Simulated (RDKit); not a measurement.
# Run report: C$_{2}$H$_{4}$O$_{2}$Si, geometry relaxation

System: C$_{2}$H$_{4}$O$_{2}$Si.
Method: MMFF94 (RDKit 2026.09.1).

The geometry comes from this level: GFN2-xTB.

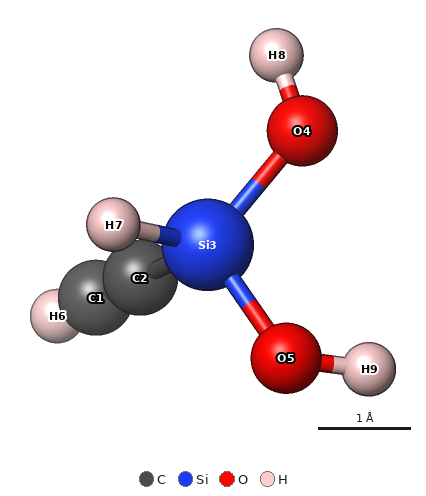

*The starting structure (ball-and-stick view, seen at a tilt; atoms are numbered from 1 in the order of the input).*

### Input (job.py)
```python
# MMFF94 minimise with RDKit
import json
import numpy as np
from rdkit import Chem
from rdkit.Chem import AllChem

m = Chem.MolFromMolFile("mol.sdf", removeHs=False)
symbols = [a.GetSymbol() for a in m.GetAtoms()]
start = m.GetConformer().GetPositions().copy()

props = AllChem.MMFFGetMoleculeProperties(m, mmffVariant="MMFF94")
ff = AllChem.MMFFGetMoleculeForceField(m, props)
e0 = ff.CalcEnergy()
print(f"start   E = {e0:.5f} kcal/mol")
path, flag, n = [], 1, 0
while flag and n < 2000:
    flag = ff.Minimize(maxIts=20, forceTol=0.0001)
    n += 20
    path.append((n, ff.CalcEnergy(), m.GetConformer().GetPositions().tolist()))
    print(f"{n:5d}   E = {path[-1][1]:.5f} kcal/mol")
print("converged" if flag == 0 else "iteration limit reached")
final = m.GetConformer().GetPositions()
for a, p in zip(symbols, final):
    print(f"{a:<2} {p[0]:11.5f} {p[1]:11.5f} {p[2]:11.5f}")
print(f"energy gained {e0 - path[-1][1]:.4f} kcal/mol")
json.dump(dict(symbols=symbols, start=start.tolist(), start_energy=e0, energy=path[-1][1], final=final.tolist(), path=path, success=flag == 0), open("results.json", "w"))
```

### File mol.sdf
```

     RDKit          3D

  9  8  0  0  0  0  0  0  0  0999 V2000
   -0.7404    1.4000   -1.7593 C   0  0  0  0  0  0  0  0  0  0  0  0
   -0.2293    0.7302   -0.9024 C   0  0  0  0  0  0  0  0  0  0  0  0
    0.5708   -0.3230    0.4062 Si  0  0  0  0  0  4  0  0  0  0  0  0
   -0.2800   -1.7096    0.5609 O   0  0  0  0  0  0  0  0  0  0  0  0
    0.5498    0.3900    1.8582 O   0  0  0  0  0  0  0  0  0  0  0  0
   -1.1875    1.9942   -2.5038 H   0  0  0  0  0  0  0  0  0  0  0  0
    1.9783   -0.5390    0.1135 H   0  0  0  0  0  0  0  0  0  0  0  0
   -0.4428   -2.2681   -0.1921 H   0  0  0  0  0  0  0  0  0  0  0  0
   -0.2189    0.3254    2.4187 H   0  0  0  0  0  0  0  0  0  0  0  0
  2  1  3  0
  3  2  1  0
  4  3  1  0
  5  3  1  0
  6  1  1  0
  7  3  1  0
  8  4  1  0
  9  5  1  0
M  END
$$$$
```

Command:
```bash
python job.py
```

### Output
```
start   E = -48.19365 kcal/mol
   20   E = -50.78422 kcal/mol
   40   E = -50.78622 kcal/mol
   60   E = -50.78624 kcal/mol
   80   E = -50.78624 kcal/mol
converged
C     -0.74351     1.41509    -1.76025
C     -0.23382     0.74085    -0.90681
Si     0.55277    -0.30868     0.42457
O     -0.26554    -1.73684     0.61060
O      0.55790     0.44415     1.89666
H     -1.19428     2.01832    -2.51474
H      1.94215    -0.63744     0.04895
H     -0.35618    -2.25861    -0.20123
H     -0.25949     0.32325     2.40215
energy gained 2.5926 kcal/mol
```

### Trajectory as extended XYZ (Å, eV, eV/Å), 4 frames, from step=20 to step=80
```
9
Properties=species:S:1:pos:R:3 step=20 energy=-2.20221
C    -0.7427    1.4091   -1.7659
C    -0.2321    0.7395   -0.9094
Si    0.5563   -0.3041    0.4262
O    -0.2569   -1.7356    0.6115
O     0.5546    0.4488    1.8982
H    -1.1951    2.0087   -2.5226
H     1.9482   -0.6278    0.0551
H    -0.3811   -2.2385   -0.2077
H    -0.2512    0.3000    2.4145
9
Properties=species:S:1:pos:R:3 step=40 energy=-2.20230
C    -0.7436    1.4152   -1.7607
C    -0.2343    0.7410   -0.9070
Si    0.5524   -0.3085    0.4245
O    -0.2658   -1.7366    0.6108
O     0.5578    0.4446    1.8965
H    -1.1938    2.0186   -2.5154
H     1.9419   -0.6372    0.0490
H    -0.3559   -2.2589   -0.2007
H    -0.2588    0.3218    2.4029
9
Properties=species:S:1:pos:R:3 step=60 energy=-2.20230
C    -0.7435    1.4151   -1.7603
C    -0.2338    0.7409   -0.9068
Si    0.5528   -0.3087    0.4246
O    -0.2655   -1.7368    0.6106
O     0.5579    0.4441    1.8967
H    -1.1943    2.0183   -2.5147
H     1.9422   -0.6374    0.0490
H    -0.3562   -2.2586   -0.2012
H    -0.2595    0.3232    2.4021
9
Properties=species:S:1:pos:R:3 step=80 energy=-2.20230
C    -0.7435    1.4151   -1.7603
C    -0.2338    0.7409   -0.9068
Si    0.5528   -0.3087    0.4246
O    -0.2655   -1.7368    0.6106
O     0.5579    0.4441    1.8967
H    -1.1943    2.0183   -2.5147
H     1.9422   -0.6374    0.0490
H    -0.3562   -2.2586   -0.2012
H    -0.2595    0.3232    2.4021
```

### Summary

| quantity | value |
| --- | --- |
| outcome | converged |
| total energy | −0.080933 hartree |
| hardware | 1 thread of Arm Neoverse V2, 24 GiB of memory available, shared host |
| peak memory | 0.073 GiB |

Run time: the RDKit run behind this (9 atoms in its input) took 0.18 s (wall time) on one thread of Arm Neoverse V2. The machine was shared, so the time is rough.
